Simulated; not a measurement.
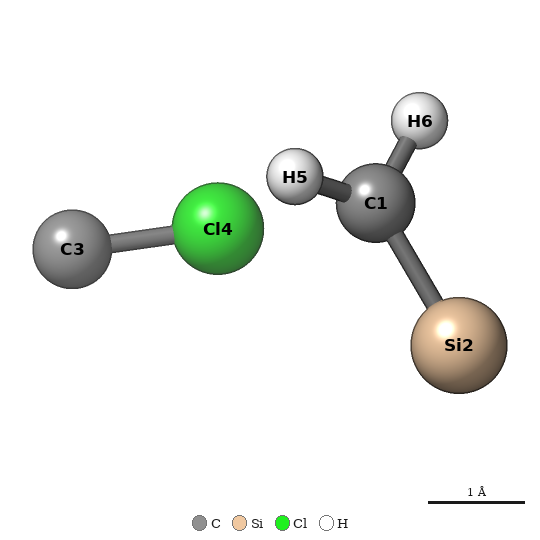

Atoms carry their numbers in the input. Charge +1, singlet. The geometry was computed by an optimisation with PBE0-D4/def2-TZVP. No frequency run is at hand to confirm it as a minimum.

Q: Which bond is the longest?

A: C1–Si2, 1.744 Å.

Time and hardware: the PBE0-D4/def2-TZVP run behind this (6 atoms in its input) needed 29 s of wall time on 2 threads of Arm Neoverse V2. The host was shared with other jobs. The program was a development build.
